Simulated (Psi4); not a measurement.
**BH3O3 (boric acid) at PBE/def2-SVPD**

Aim: the vertical electron affinity of BH3O3 (boric acid) at PBE/def2-SVPD, from 2 runs. 

The results are computed with Psi4 1.11.

5 further runs of the same task are left out: 5 that didn't finish. Runs told in other sessions of the task aren't counted.

## (1) The system as given

The species is BH3O3 (7 atoms), meant as a singlet with charge 0. SMILES: `OB(O)O`. The coordinates come from a PBE0-D4/def2-TZVP relaxation.

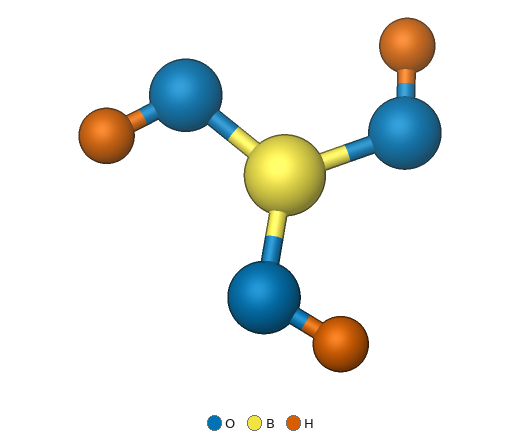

The structure, seen from a chosen angle (oxygen blue, boron yellow, hydrogen orange).

## (2) The energy at PBE/def2-SVPD

Contents of bh3o3.py:

```python
import psi4

psi4.set_memory(2200000000)
psi4.set_num_threads(1)
psi4.set_output_file('psi4.out', False)

molecule = psi4.geometry("""
0 1
O     -1.329950    -0.251650     0.184550
B      0.000000     0.000000    -0.000010
O      0.430260     1.279290    -0.210830
O      0.899670    -1.027640     0.026210
H     -1.506600    -1.184610     0.322580
H     -0.292710     1.910130    -0.207270
H      1.799320    -0.725540    -0.115220
symmetry c1
""")

options = {'basis': 'def2-SVPD', 'reference': 'rks', 'puream': True, 'e_convergence': 1e-09, 'd_convergence': 1e-08, 'scf_type': 'pk', 'dft_radial_points': 99, 'dft_spherical_points': 590}
psi4.set_options(options)

e_tot, wfn = psi4.energy("pbe", return_wfn=True)
psi4.oeprop(wfn, "DIPOLE", "WIBERG_LOWDIN_INDICES", "LOWDIN_CHARGES")
print(f'total energy {e_tot:.8f} hartree = {e_tot * 27.211386:.5f} eV')
```

Run with:

```bash
python bh3o3.py
```

psi4.out:

```text
Psi4 1.11 release

   => Loading Basis Set <=

    Name: DEF2-SVPD
    Role: ORBITAL
    Keyword: BASIS

         ---------------------------------------------------------
                                   SCF
                              RKS Reference
                        1 Threads,   2098 MiB Core
         ---------------------------------------------------------

  ==> Geometry <==

    Molecular point group: c1
    Full point group: C1

    Geometry (in Angstrom), charge = 0, multiplicity = 1:

       Center              X                  Y                   Z               Mass
    ------------   -----------------  -----------------  -----------------  -----------------
         O           -1.329945004315    -0.251649674987     0.184568366306    15.994914619570
         B            0.000004995685     0.000000325013     0.000008366306    11.009305360000
         O            0.430264995685     1.279290325013    -0.210811633694    15.994914619570
         O            0.899674995685    -1.027639674987     0.026228366306    15.994914619570
         H           -1.506595004315    -1.184609674987     0.322598366306     1.007825032230
         H           -0.292705004315     1.910130325013    -0.207251633694     1.007825032230
         H            1.799324995685    -0.725539674987    -0.115201633694     1.007825032230

  Running in c1 symmetry.

  Rotational constants: A =      0.33392  B =      0.33392  C =      0.16696 [cm^-1]
  Rotational constants: A =  10010.81168  B =  10010.73689  C =   5005.38714 [MHz]
  Nuclear repulsion =  116.439590226249052

  Charge       = 0
  Multiplicity = 1
  Electrons    = 32
  Nalpha       = 16
  Nbeta        = 16

  ==> Algorithm <==

  SCF Algorithm Type is PK.
  DIIS enabled.
  MOM disabled.
  Fractional occupation disabled.
  Guess Type is SAD.
  Energy threshold   = 1.00e-09
  Density threshold  = 1.00e-08
  Integral threshold = 1.00e-12

  ==> Primary Basis <==

  Basis Set: DEF2-SVPD
    Blend: DEF2-SVPD
    Number of shells: 47
    Number of basis functions: 113
    Number of Cartesian functions: 121
    Spherical Harmonics?: true
    Max angular momentum: 2

  ==> DFT Potential <==

   => LibXC <=

    Version 7.1.2

   => Composite Functional: PBE <=

    PBE GGA Exchange-Correlation Functional

    Deriv               =              1
    GGA                 =           TRUE
    Meta                =          FALSE

    Exchange Hybrid     =          FALSE
    MP2 Hybrid          =          FALSE

   => Exchange Functionals <=

    1.0000     XC_GGA_X_PBE

   => Correlation Functionals <=

    1.0000     XC_GGA_C_PBE

   => LibXC Density Thresholds  <==

    XC_GGA_C_PBE:  1.00E-12
    XC_GGA_X_PBE:  1.00E-15

   => Molecular Quadrature <=

    Radial Scheme          =       TREUTLER
    Pruning Scheme         =           NONE
    Nuclear Scheme         =       TREUTLER

    Blocking Scheme        =         OCTREE
    BS radius alpha        =              1
    Pruning alpha          =              1
    Radial Points          =             99
    Spherical Points       =            590
    Total Points           =         392883
    Total Blocks           =           2844
    Max Points             =            256
    Max Functions          =            112
    Weights Tolerance      =       1.00E-15

  ==> Integral Setup <==

  Using in-core PK algorithm.
   Calculation information:
      Number of atoms:                   7
      Number of AO shells:              47
      Number of primitives:             77
      Number of atomic orbitals:       121
      Number of basis functions:       113

      Integral cutoff                 1.00e-12
      Number of threads:                 1

  Performing in-core PK
  Using 41492922 doubles for integral storage.
  We computed 630634 shell quartets total.
  Whereas there are 636756 unique shell quartets.

  ==> DiskJK: Disk-Based J/K Matrices <==

    J tasked:                  Yes
    K tasked:                   No
    wK tasked:                  No
    Memory [MiB]:             1243
    Schwarz Cutoff:          1E-12

  Cached 25.0% of DFT collocation blocks in 0.284 [GiB].

  Minimum eigenvalue in the overlap matrix is 2.6931708199E-04.
  Reciprocal condition number of the overlap matrix is 3.0562708656E-05.
    Using symmetric orthogonalization.

  ==> Pre-Iterations <==

  SCF Guess: Superposition of Atomic Densities via on-the-fly atomic UHF (no occupation information).

   -------------------------
    Irrep   Nso     Nmo
   -------------------------
     A        113     113
   -------------------------
    Total     113     113
   -------------------------

  ==> Iterations <==

                        Total Energy        Delta E     RMS |[F,P]|

   @RKS iter SAD:  -251.52785223933236   -2.51528e+02   0.00000e+00
   @RKS iter   1:  -251.55398290382792   -2.61307e-02   1.01515e-02 DIIS/ADIIS
   @RKS iter   2:  -249.99229988239838    1.56168e+00   1.96997e-02 DIIS/ADIIS
   @RKS iter   3:  -252.05295204946952   -2.06065e+00   4.80673e-04 DIIS/ADIIS
   @RKS iter   4:  -252.05379919747841   -8.47148e-04   1.47645e-04 DIIS/ADIIS
   @RKS iter   5:  -252.05388478936499   -8.55919e-05   4.89373e-05 DIIS
   @RKS iter   6:  -252.05389946497988   -1.46756e-05   9.42473e-06 DIIS
   @RKS iter   7:  -252.05389991845138   -4.53472e-07   9.15857e-07 DIIS
   @RKS iter   8:  -252.05389992141295   -2.96157e-09   4.36667e-07 DIIS
   @RKS iter   9:  -252.05389992226839   -8.55437e-10   1.10173e-07 DIIS
   @RKS iter  10:  -252.05389992232710   -5.87193e-11   6.18777e-09 DIIS
  Energy and wave function converged.

  ==> Post-Iterations <==

   Electrons on quadrature grid:
      Ntotal   =   32.0000002608 ; deviation = 2.608e-07

    Orbital Energies [Eh]
    ---------------------

    Doubly Occupied:

       1A    -18.778190     2A    -18.778190     3A    -18.778136
       4A     -6.573193     5A     -0.959869     6A     -0.917632
       7A     -0.917628     8A     -0.524133     9A     -0.497758
      10A     -0.497752    11A     -0.368075    12A     -0.337263
      13A     -0.337260    14A     -0.323114    15A     -0.284399
      16A     -0.284397

    Virtual:

      17A     -0.029546    18A      0.017573    19A      0.017573
      20A      0.050205    21A      0.071019    22A      0.082139
      23A      0.090584    24A      0.090584    25A      0.115709
      26A      0.128618    27A      0.128619    28A      0.151319
      29A      0.171610    30A      0.176183    31A      0.176185
      32A      0.199901    33A      0.199902    34A      0.221408
      35A      0.221409    36A      0.298698    37A      0.313074
      38A      0.319960    39A      0.319963    40A      0.331448
      41A      0.349320    42A      0.349320    43A      0.372764
      44A      0.372764    45A      0.378231    46A      0.395888
      47A      0.400906    48A      0.400909    49A      0.418587
      50A      0.464999    51A      0.465005    52A      0.501487
      53A      0.501488    54A      0.532345    55A      0.532346
      56A      0.555790    57A      0.591882    58A      0.591888
      59A      0.594049    60A      0.602247    61A      0.656534
      62A      0.656535    63A      0.674362    64A      0.674367
      65A      0.699313    66A      0.769388    67A      0.865295
      68A      0.865302    69A      0.870197    70A      0.979420
      71A      1.103743    72A      1.103747    73A      1.120911
      74A      1.120915    75A      1.294973    76A      1.344791
      77A      1.397684    78A      1.397686    79A      1.435552
      80A      1.435552    81A      1.460991    82A      1.502177
      83A      1.502181    84A      1.650413    85A      1.725392
      86A      1.725399    87A      1.765845    88A      1.771502
      89A      1.771505    90A      1.782925    91A      1.881407
      92A      1.881415    93A      2.028504    94A      2.052646
      95A      2.052651    96A      2.275869    97A      2.280665
      98A      2.280683    99A      2.748809   100A      2.822461
     101A      2.846410   102A      2.846413   103A      2.900779
     104A      3.006871   105A      3.006880   106A      3.070438
     107A      3.070448   108A      3.386295   109A      3.386309
     110A      3.414888   111A      3.805433   112A      3.840426
     113A      3.840438

    Final Occupation by Irrep:
              A
    DOCC [    16 ]
    NA   [    16 ]
    NB   [    16 ]

  @RKS Final Energy:  -252.05389992232710

   => Energetics <=

    Nuclear Repulsion Energy =            116.4395902262490523
    One-Electron Energy =                -576.7362122852090351
    Two-Electron Energy =                 238.9709895549810881
    DFT Exchange-Correlation Energy =     -30.7282674183481852
    Empirical Dispersion Energy =           0.0000000000000000
    VV10 Nonlocal Energy =                  0.0000000000000000
    Total Energy =                       -252.0538999223271048

Computation Completed

Properties will be evaluated at   0.000000,   0.000000,   0.000000 [a0]

Properties computed using the SCF density matrix

 Multipole Moments:

 ------------------------------------------------------------------------------------
     Multipole            Electronic (a.u.)      Nuclear  (a.u.)        Total (a.u.)
 ------------------------------------------------------------------------------------

 L = 1.  Multiply by 2.5417464519 to convert [e a0] to [Debye]
 Dipole X            :          0.0000223            0.0000186            0.0000409
 Dipole Y            :          0.0000074           -0.0000181           -0.0000108
 Dipole Z            :         -0.0000208            0.0001280            0.0001072
 Magnitude           :                                                    0.0001152

 ------------------------------------------------------------------------------------

	total time  =         29 seconds =       0.48 minutes

Properties will be evaluated at   0.000000,   0.000000,   0.000000 [a0]
OEProp: No title given, name of density matrix used for the following properties is 'SCF density'

 Multipole Moments:

 ------------------------------------------------------------------------------------
     Multipole            Electronic (a.u.)      Nuclear  (a.u.)        Total (a.u.)
 ------------------------------------------------------------------------------------

 L = 1.  Multiply by 2.5417464519 to convert [e a0] to [Debye]
 Dipole X            :          0.0000223            0.0000186            0.0000409
 Dipole Y            :          0.0000074           -0.0000181           -0.0000108
 Dipole Z            :         -0.0000208            0.0001280            0.0001072
 Magnitude           :                                                    0.0001152

 ------------------------------------------------------------------------------------
  Lowdin Charges: (a.u.)
   Center  Symbol    Alpha    Beta     Spin     Total
       1     O     3.97552  3.97552  0.00000  0.04896
       2     B     2.52542  2.52542  0.00000 -0.05083
       3     O     3.97552  3.97552  0.00000  0.04896
       4     O     3.97551  3.97551  0.00000  0.04897
       5     H     0.51601  0.51601  0.00000 -0.03201
       6     H     0.51601  0.51601  0.00000 -0.03202
       7     H     0.51601  0.51601  0.00000 -0.03203

  Total alpha = 16.00000, Total beta = 16.00000, Total charge = -0.00000

  Wiberg Bond Indices using Orthogonal Lowdin Orbitals:

  Irrep: 1 Size: 7 x 7

                 1                   2                   3                   4                   5

    1     0.00000000000000     1.49283912849540     0.33252402997054     0.33252459411653     1.30728032000923
    2     1.49283912849540     0.00000000000000     1.49284128004234     1.49284288061762     0.17218108667462
    3     0.33252402997054     1.49284128004234     0.00000000000000     0.33251976469223     0.02562968731308
    4     0.33252459411653     1.49284288061762     0.33251976469223     0.00000000000000     0.05656270754743
    5     1.30728032000923     0.17218108667462     0.02562968731308     0.05656270754743     0.00000000000000
    6     0.05656112594205     0.17218156358192     1.30728920659901     0.02562936230063     0.00388663459922
    7     0.02562942331389     0.17218252245805     0.05655796616342     1.30730020484950     0.00388670907920

                 6                   7

    1     0.05656112594205     0.02562942331389
    2     0.17218156358192     0.17218252245805
    3     1.30728920659901     0.05655796616342
    4     0.02562936230063     1.30730020484950
    5     0.00388663459922     0.00388670907920
    6     0.00000000000000     0.00388641980916
    7     0.00388641980916     0.00000000000000

  Atomic Valences:

 #  #
 Irrep: 1
      1:    3.547358621847632
      2:    4.995068461869947
      3:    3.547361934780619
      4:    3.547379514123947
      5:    1.569427145222789
      6:    1.569434312831986
      7:    1.569443245673219
```

Standard output:

```text
total energy -252.05389992 hartree = -6858.73596 eV
```

It took 30 s on 1 thread of Intel Xeon Platinum 8259CL at 2.50GHz (Skylake/Cascade Lake), shared host; peak memory 0.83 GiB.

(Part 1 of 2 ends here.)
